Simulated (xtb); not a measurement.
# GFN-FF run of singlet C2H7BO

What is the solvation energy at fixed shape (ALPB, acetonitrile) of singlet C2H7BO at GFN-FF? 

The calculation is run with xtb 6.7.1.

5 further runs of the same task are left out: 5 set aside as unsound or not needed.

### Step 1. The molecule

C2H7BO: 11 atoms, total charge 0, spin state singlet. As SMILES of the parent species, `[BH2-]OCC`. The coordinates come from a GFN2-xTB relaxation. This is one conformer, not always the lowest. That shape belongs to the parent species and isn't relaxed for this state.

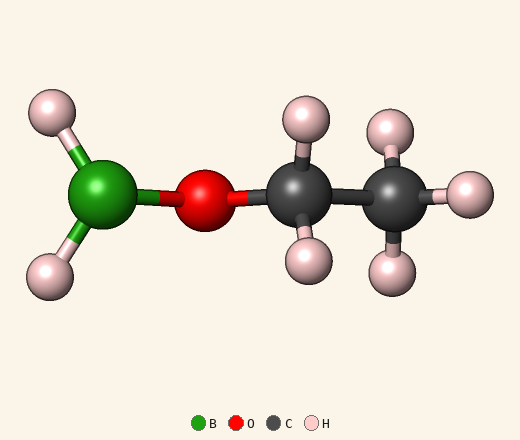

Viewed from a chosen angle; boron green, oxygen red, carbon dark grey, hydrogen pink.

### Step 2. Energy and forces at GFN-FF

File .CHRG:

```
0
```

File .UHF:

```
0
```

File mol.coord:

```
$coord
     -0.218112189304      4.025664666029      0.721478537121  b
      0.054480804173      1.487875864224     -0.770195676614  o
     -0.113062314036     -0.638632943817      0.666563095939  c
      0.234609498372     -3.028191628407     -0.958828138374  c
     -2.057004681178      5.221105412467     -0.061623968924  h
      1.778629125759      5.226321056571      0.643980868750  h
      1.337699329100     -0.694531042584      2.205990688843  h
     -1.980357389563     -0.800884828878      1.655135523515  h
     -1.201582356343     -3.078968569375     -2.431642885385  h
      0.083034565916     -4.733480483269      0.192525297577  h
      2.081646709843     -2.986277502962     -1.863383342448  h
$end
```

Launch:

```
xtb mol.coord --gff --grad --parallel 1 | tee xtb.out
```

What it wrote, shortened:

```text
* xtb version 6.7.1
[...]
         ::                     SUMMARY                     ::
         :::::::::::::::::::::::::::::::::::::::::::::::::::::
         :: total energy              -1.410231840010 Eh    ::
         :: gradient norm              0.141066927649 Eh/a0 ::
         ::.................................................::
         :: bond energy               -1.421710174680 Eh    ::
         :: angle energy               0.002066611186 Eh    ::
         :: torsion energy             0.003150749953 Eh    ::
         :: repulsion energy           0.058109904170 Eh    ::
         :: electrostat energy        -0.048362016637 Eh    ::
         :: dispersion energy         -0.003548916483 Eh    ::
         :: HB energy                  0.000000000000 Eh    ::
         :: XB energy                  0.000000000000 Eh    ::
         :: bonded atm energy          0.000062002482 Eh    ::
         :: external energy            0.000000000000 Eh    ::
         :: add. restraining           0.000000000000 Eh    ::
         :: total charge               0.000000000000 e     ::
[...]
molecular dipole:
                 x           y           z       tot (Debye)
 q only:       -0.050      -0.241       0.412       1.219
           -------------------------------------------------
          | TOTAL ENERGY               -1.410231840010 Eh   |
          | GRADIENT NORM               0.141066927649 Eh/α |
           -------------------------------------------------
########################################################################
[WARNING] Runtime exception occurred
-1- gfnff_setup: Could not read topology file.
########################################################################
[...]
```

Standard error:

```text
normal termination of xtb
```

Run time: 0.021 s. Hardware: 1 thread of Intel Xeon 6975P-C (Granite Rapids), shared host.

### Step 3. Energy and gradient at GFN-FF (ALPB acetonitrile)

File xtb.inp:

```
$chrg 0
$spin 0
$end
```

File coord:

```
$coord
     -0.218112189304      4.025664666029      0.721478537121  b
      0.054480804173      1.487875864224     -0.770195676614  o
     -0.113062314036     -0.638632943817      0.666563095939  c
      0.234609498372     -3.028191628407     -0.958828138374  c
     -2.057004681178      5.221105412467     -0.061623968924  h
      1.778629125759      5.226321056571      0.643980868750  h
      1.337699329100     -0.694531042584      2.205990688843  h
     -1.980357389563     -0.800884828878      1.655135523515  h
     -1.201582356343     -3.078968569375     -2.431642885385  h
      0.083034565916     -4.733480483269      0.192525297577  h
      2.081646709843     -2.986277502962     -1.863383342448  h
$end
```

Launch:

```
xtb coord --gfnff -I xtb.inp --grad --alpb acetonitrile --parallel 1 > coord.out
```

What it wrote, shortened:

```text
* xtb version 6.7.1
[...]
      * Solvation model:               ALPB
        Solvent                        acetonitrile
[...]
        Solvent mass                       4.1050E+01 g/mol
[...]
         ::                     SUMMARY                     ::
         :::::::::::::::::::::::::::::::::::::::::::::::::::::
         :: total energy              -1.416739241339 Eh    ::
         :: total w/o Gsolv           -1.410170225354 Eh    ::
         :: total w/o Gsasa/hb        -1.411086148170 Eh    ::
         :: gradient norm              0.140105430487 Eh/a0 ::
         ::.................................................::
         :: bond energy               -1.421710174680 Eh    ::
         :: angle energy               0.002066611186 Eh    ::
         :: torsion energy             0.003150749953 Eh    ::
         :: repulsion energy           0.058109904170 Eh    ::
         :: electrostat energy        -0.048300401981 Eh    ::
         :: dispersion energy         -0.003548916483 Eh    ::
         :: HB energy                  0.000000000000 Eh    ::
         :: XB energy                  0.000000000000 Eh    ::
         :: bonded atm energy          0.000062002482 Eh    ::
         :: external energy            0.000000000000 Eh    ::
[...]
molecular dipole:
                 x           y           z       tot (Debye)
 q only:       -0.048      -0.312       0.416       1.327
           -------------------------------------------------
          | TOTAL ENERGY               -1.416739241339 Eh   |
          | GRADIENT NORM               0.140105430487 Eh/α |
           -------------------------------------------------
########################################################################
[WARNING] Runtime exception occurred
-1- gfnff_setup: Could not read topology file.
########################################################################
[...]
```

Standard error:

```text
normal termination of xtb
```

It took 0.021 s on 1 thread of Intel Xeon 6975P-C (Granite Rapids), shared host.

### Step 4. Summary of results

Level: GFN-FF.

```
                                               quantity         value
              gas phase: steric energy (arbitrary zero)   -1.41023 Eh
         gas phase: dipole moment (from atomic charges)        1.22 D
                           gas phase: dispersion energy  -9.32 kJ/mol
                    gas phase: largest force on an atom    5.090 eV/Å
     ALPB, acetonitrile: steric energy (arbitrary zero)   -1.41674 Eh
ALPB, acetonitrile: dipole moment (from atomic charges)        1.33 D
                  ALPB, acetonitrile: dispersion energy  -9.32 kJ/mol
         ALPB, acetonitrile: solvent term in the energy  -17.2 kJ/mol
           ALPB, acetonitrile: largest force on an atom    5.073 eV/Å
       energy change from gas to solvent at fixed shape     -0.177 eV
```

The solvent model (ALPB, acetonitrile) lowers the energy by 0.18 eV (−4.1 kcal/mol) at the same shape.
